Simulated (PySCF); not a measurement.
**C$_{7}$H$_{12}$NS$_{2}$ (charge −1): NMR shielding calculation**

C$_{7}$H$_{12}$NS$_{2}$, charge −1, SMILES CC1CCN(C(=S)[S-])CC1, computed with GIAO PBE0/pcSseg-1 NMR shielding, non-relativistic, gas phase (PySCF 2.14.0).

The geometry comes from this level: PBE0-D3(BJ)/def2-SVP. Figures and captions count atoms from 1; the log counts them from 0 in places.

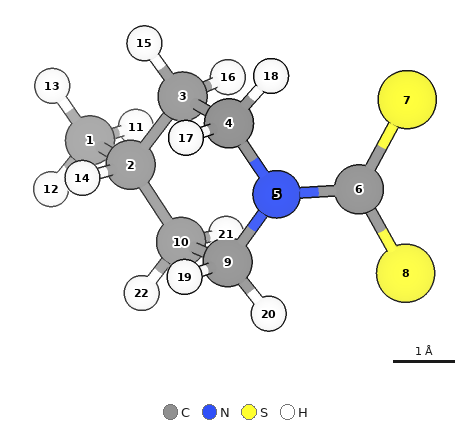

The structure (ball-and-stick view, seen at a tilt; atoms are numbered from 1 in the order of the input).

Input file:
```
{"job": {"kind": "nmr", "xc": "PBE0", "basis": "pcSseg-1", "pop": false}, "charge": -1, "multiplicity": 1}
C     -3.758431     0.006522     0.879412
C     -2.543476    -0.612784     0.203623
C     -1.466359    -1.009452     1.215357
C     -0.202050    -1.518162     0.530251
N      0.285663    -0.537852    -0.408030
C      1.313104     0.347455    -0.082872
S      2.197671     0.067786     1.346880
S      1.612041     1.656475    -1.132911
C     -0.664717    -0.258900    -1.456235
C     -1.952091     0.307876    -0.866007
H     -3.476288     0.936112     1.401467
H     -4.543942     0.260928     0.148179
H     -4.197676    -0.674973     1.627135
H     -2.871328    -1.541606    -0.307269
H     -1.862525    -1.771334     1.911527
H     -1.179193    -0.131182     1.821330
H     -0.420192    -2.459929    -0.013474
H      0.600681    -1.694754     1.261523
H     -0.882183    -1.198696    -2.003688
H     -0.192565     0.462714    -2.139338
H     -1.703286     1.288306    -0.421221
H     -2.696068     0.489710    -1.663199
```

The first line tells a small driver script what to run in PySCF; the rest is the geometry in Å.

Machine: 8 threads of AMD EPYC (Zen 3), 189 GiB of memory available, shared host.

Log:
```
coarse grid: 19352 points
cycle   1  E = -1124.2608934065  dE =  1.234e+00  |g| = 5.690e-01  |ddm| = 4.362e+00
cycle   2  E = -1124.2072596585  dE =  5.363e-02  |g| = 7.974e-01  |ddm| = 1.988e+00
cycle   3  E = -1124.3601744251  dE = -1.529e-01  |g| = 2.015e-01  |ddm| = 1.122e+00
cycle   4  E = -1124.3702463455  dE = -1.007e-02  |g| = 5.801e-02  |ddm| = 3.346e-01
cycle   5  E = -1124.3710242577  dE = -7.779e-04  |g| = 1.440e-02  |ddm| = 7.888e-02
cycle   6  E = -1124.3710724908  dE = -4.823e-05  |g| = 4.880e-03  |ddm| = 2.226e-02
cycle   7  E = -1124.3710773620  dE = -4.871e-06  |g| = 1.737e-03  |ddm| = 6.837e-03
final grid: 177408 points
cycle   8  E = -1124.4351202746  dE = -4.282e-05  |g| = 1.181e-02  |ddm| = 3.873e-02
cycle   9  E = -1124.4350554704  dE =  6.480e-05  |g| = 1.952e-02  |ddm| = 3.336e-02
cycle  10  E = -1124.4351538080  dE = -9.834e-05  |g| = 3.157e-03  |ddm| = 2.439e-02
cycle  11  E = -1124.4351562148  dE = -2.407e-06  |g| = 3.562e-04  |ddm| = 3.573e-03
cycle  12  E = -1124.4351562400  dE = -2.523e-08  |g| = 1.065e-04  |ddm| = 4.709e-04
cycle  13  E = -1124.4351562423  dE = -2.284e-09  |g| = 4.721e-05  |ddm| = 1.348e-04
cycle  14  E = -1124.4351562428  dE = -4.975e-10  |g| = 1.209e-05  |ddm| = 5.630e-05
```

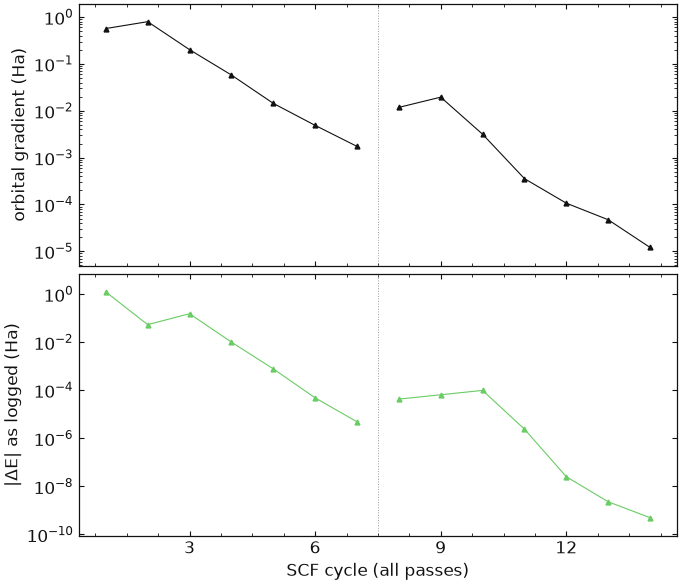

Convergence of the self-consistent field: orbital gradient and size of the energy change against the SCF cycle. The dotted line marks the change from a coarse to the final integration grid. The first 7 cycles use a coarse grid, the final grid takes over at cycle 8, and the field converges after 14 cycles in all.

```
converged SCF energy = -1124.4351562428

GIAO shielding tensors (ppm)
atom      isotropic    diamagn.    paramagn.     s11        s22        s33       span
  0 C      159.050     243.533     -84.483    141.803    148.591    186.756     44.953
  1 C      149.550     247.315     -97.765    142.037    145.943    160.670     18.633
  2 C      149.490     248.175     -98.685    139.200    147.467    161.804     22.604
  3 C      134.688     243.765    -109.076    117.071    132.762    154.232     37.161
  4 N      105.250     330.955    -225.706    -30.386    162.224    183.910    214.296
  5 C      -44.946     251.565    -296.512   -196.349    -24.600     86.110    282.459
  6 S      280.491    1057.773    -777.281    -64.478    350.150    555.802    620.280
  7 S      280.084    1057.781    -777.697    -64.379    349.593    555.037    619.416
  8 C      134.756     243.729    -108.974    116.986    132.936    154.345     37.359
  9 C      149.530     248.172     -98.642    139.225    147.444    161.922     22.697
 10 H       30.736      28.120       2.616     26.976     29.205     36.028      9.052
 11 H       30.503      27.226       3.277     26.294     27.933     37.282     10.988
 12 H       30.504      27.232       3.272     26.293     27.938     37.281     10.988
 13 H       30.410      32.333      -1.923     26.972     29.050     35.208      8.237
 14 H       30.657      31.593      -0.935     25.589     29.533     36.850     11.261
 15 H       30.127      31.486      -1.359     25.545     31.084     33.751      8.207
 16 H       29.232      31.116      -1.884     24.682     28.171     34.843     10.161
 17 H       24.032      29.668      -5.636     17.002     23.909     31.184     14.182
 18 H       29.221      31.099      -1.878     24.655     28.163     34.845     10.190
 19 H       24.079      29.668      -5.590     17.104     23.996     31.135     14.031
 20 H       30.111      31.478      -1.368     25.513     31.071     33.748      8.235
 21 H       30.656      31.578      -0.921     25.595     29.525     36.850     11.255
```

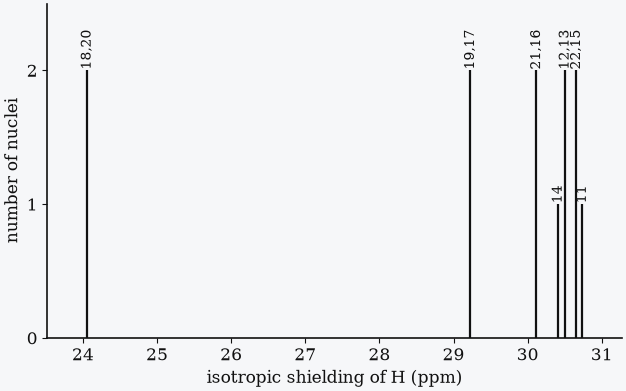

Isotropic shieldings of the hydrogen nuclei in this fixed geometry, labelled by atom number; shielding grows to the right, so chemical shift grows to the left. The least shielded is H18 (24.0 ppm), the most shielded H11 (30.7 ppm).

Results in brief:

| quantity | value |
| --- | --- |
| outcome | converged |
| total energy | −1124.435156 hartree |
| HOMO | −0.65 eV |
| LUMO | 3.91 eV |
| isotropic shielding, C | −44.9 to 159.0 ppm |
| isotropic shielding, N | 105.2 ppm |
| isotropic shielding, S | 280.1 to 280.5 ppm |
| isotropic shielding, H | 24.0 to 30.7 ppm |
| wall time | 79 s (CPU time 5.1 min) |
| peak memory | 3.2 GiB |
